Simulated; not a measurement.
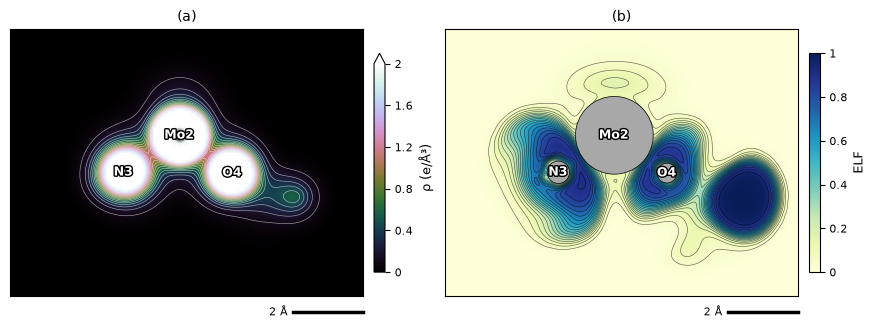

Figure. CH₅MoNO₂S. (a) electron density; (b) ELF on the plane of atoms N3, Mo2 and O4. Grey discs cover the atomic cores in the ELF map.

Geometry: PBE0-D4/def2-SVP; core potentials replace the inner electrons of Mo.

Computed with an electronic-structure code, isolated molecule in a Gaussian basis; Kohn-Sham density functional theory, functional PBE0.

```tsv
atom	x (Å)	y (Å)	z (Å)
C	-1.2316	-1.6399	0.1713
Mo	0.0439	1.1164	-0.1092
N	1.9272	0.9652	-0.4250
O	-0.8154	-0.4752	-0.4796
O	-0.5527	2.3138	-1.1110
S	-0.2536	1.5561	1.9483
H	-0.4372	-2.4045	0.1360
H	-1.4774	-1.4323	1.2273
H	-2.1246	-2.0394	-0.3352
H	2.6104	0.6589	0.2620
H	2.3762	1.3236	-1.2642
```

What do the fields say about this system?

Atoms in the plane: Mo, N and O. Mo–N (1.92 Å): ρ is about 1.2 e/Å³ halfway; the ELF peaks at about 0.85 in the valence shell of N, 0.6 Å from its nucleus, and drops to about 0.35 between the two atoms. Mo–O (1.85 Å): ρ is about 1.2 e/Å³ halfway; the ELF peaks at about 0.80 in the valence shell of O, 0.6 Å from its nucleus, and drops to about 0.25 between the two atoms.

The run behind this (11 atoms in its input) took 9 s on 2 threads of Arm Neoverse V1. The command was `dft run input.yaml --threads 2 --pin off --max-ram 6090MiB --events-out events.jsonl --progress --plain --runs-dir runs`. The host was shared, and the program was a development build.
